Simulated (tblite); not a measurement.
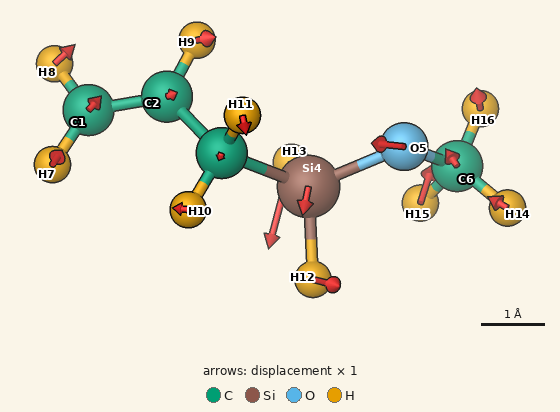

This is a relaxation of C₄H₁₀OSi. The starting structure is drawn; red arrows show the displacements, at their true length. The two geometries are superimposed by the best rigid fit.

The picture is a ball-and-stick view, seen from a free direction.

All numbers below come from GFN2-xTB geometry optimisation, gas phase in tblite. 

> Atoms of which element are displaced furthest, and by how much?

Hydrogen: up to 1.46 Å, against 0.78 Å for oxygen.

> What happened in the run?

Over 193 geometry steps the energy falls by 0.674 eV. An H atom moves most after the best rigid fit: 1.46 Å. By element the largest moves are H 1.46 Å, O 0.78 Å, Si 0.50 Å, C 0.40 Å. Some distances before and after: O–Si 1.699 → 1.621 Å, C–Si 1.853 → 1.901 Å, C–C 1.293 → 1.321 Å, C–H 1.104 → 1.077 Å. Among the angles between lasting bonds that change: Si–O–C 105.6° → 128.1°, C–Si–O 114.5° → 103.0°, C–C–Si 105.8° → 111.7°. Among other motions, groups turn about C–O by about 65°, C–Si by about 50°.

Cost: the GFN2-xTB geometry optimisation behind this (16 atoms in its input) took 1.1 s of wall time on one thread of Arm Neoverse V1, with a peak memory of 0.18 GiB. The host was shared with other jobs.
